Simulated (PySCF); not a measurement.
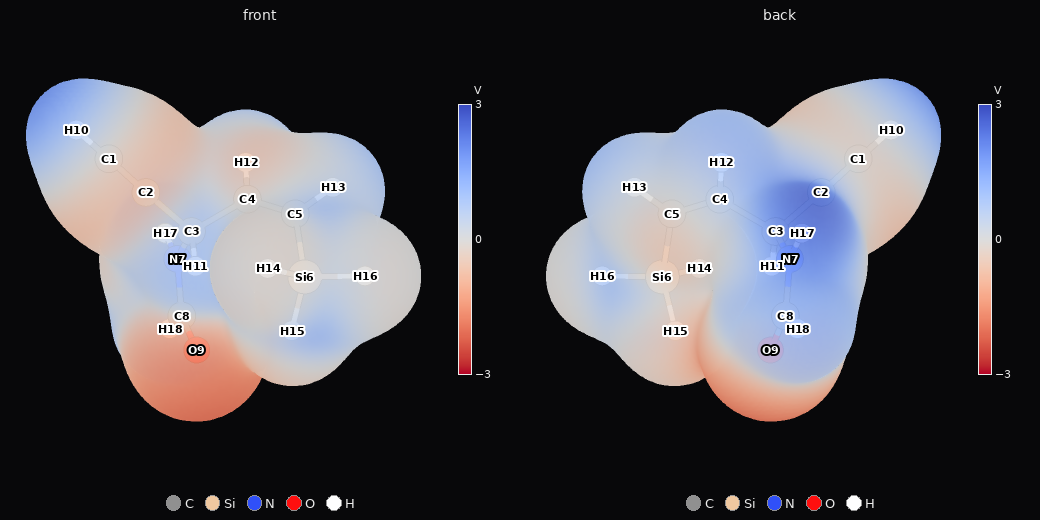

Figure. C6H9NOSi (SMILES C#C[C@H](/C=C\[SiH3])NC=O). The electrostatic potential painted on the density surface at 0.002 e/bohr³, seen from the front and from behind; the colour scale runs from red (negative) to blue (positive).

Geometry: GFN2-xTB.

Method: PySCF, PBE0/pcSseg-1, SCF density, gas phase, non-relativistic.

```tsv
atom	x (Å)	y (Å)	z (Å)
C	-1.0042	1.7154	2.6266
C	-0.7583	1.0316	1.6755
C	-0.4921	0.2535	0.4774
C	0.2678	1.0917	-0.5201
C	1.4173	0.7318	-1.0719
Si	2.3631	-0.8743	-0.7496
N	-1.7476	-0.2168	-0.1013
C	-1.9286	-1.4951	-0.4706
O	-1.1181	-2.3797	-0.3552
H	-1.1993	2.2932	3.4804
H	0.0809	-0.6446	0.7332
H	-0.2161	2.0310	-0.7695
H	1.8557	1.4195	-1.7857
H	2.7786	-0.9000	0.6577
H	1.5424	-2.0313	-1.0846
H	3.5558	-0.8294	-1.6010
H	-2.4703	0.4687	-0.2529
H	-2.9356	-1.6588	-0.9001
```

Q: Which sites attract a positive test charge, and which a negative one?

A: A positive charge is drawn to the negative regions and a negative charge to the positive ones. The most negative region (about −1.9 V) lies over O9, the most positive (about +2.3 V) over H17. O9 is a likely acceptor of a hydrogen bond.

Q: What dipole moment does the calculation give?

A: Its dipole moment is 3.76 D.

The PBE0/pcSseg-1 NMR shielding run behind this (18 atoms in its input) took 91 s (wall time) on one thread of Arm Neoverse N1, with a peak memory of 0.91 GiB. The host was shared with other jobs.
